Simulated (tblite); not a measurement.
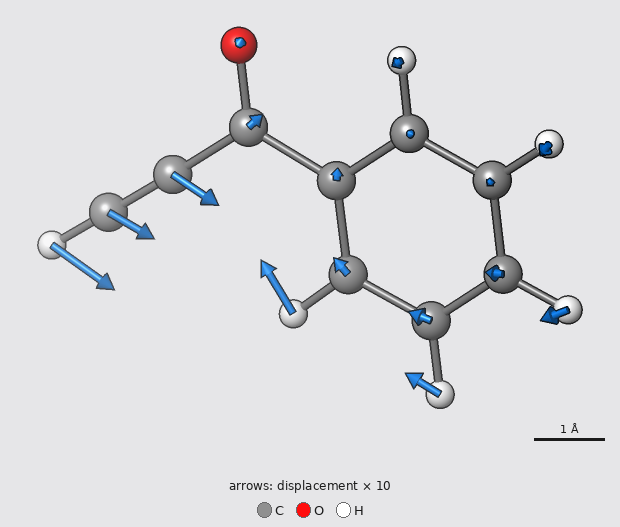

A relaxation of C9H6O. The starting structure is drawn; blue arrows show the displacements, magnified 10 times. The two geometries are superimposed by the best rigid fit.

The picture is a ball-and-stick view, seen at a tilt.

These are results of tblite, GFN2-xTB geometry optimisation, gas phase, not measurements. 

Question: Describe the change and its energy.

Answer: After 37 geometry steps the energy has fallen by 0.067 eV. The largest move after the best rigid fit is that of an H atom, 0.11 Å. Largest moves by element: H 0.11 Å, C 0.08 Å, O 0.02 Å. Among the contacts that change: C–H 1.101 → 1.080 Å, C–C 1.498 → 1.482 Å, C–H 1.063 → 1.051 Å, C–C 1.455 → 1.443 Å. Among the angles between lasting bonds that change: C–C–C 118.7° → 115.3°, C–C–C 177.9° → 175.3°, C–C–O 118.8° → 121.3°. Cost: 0.21 s on 1 thread of Intel(R) Xeon(R) Platinum 8559C (shared host).
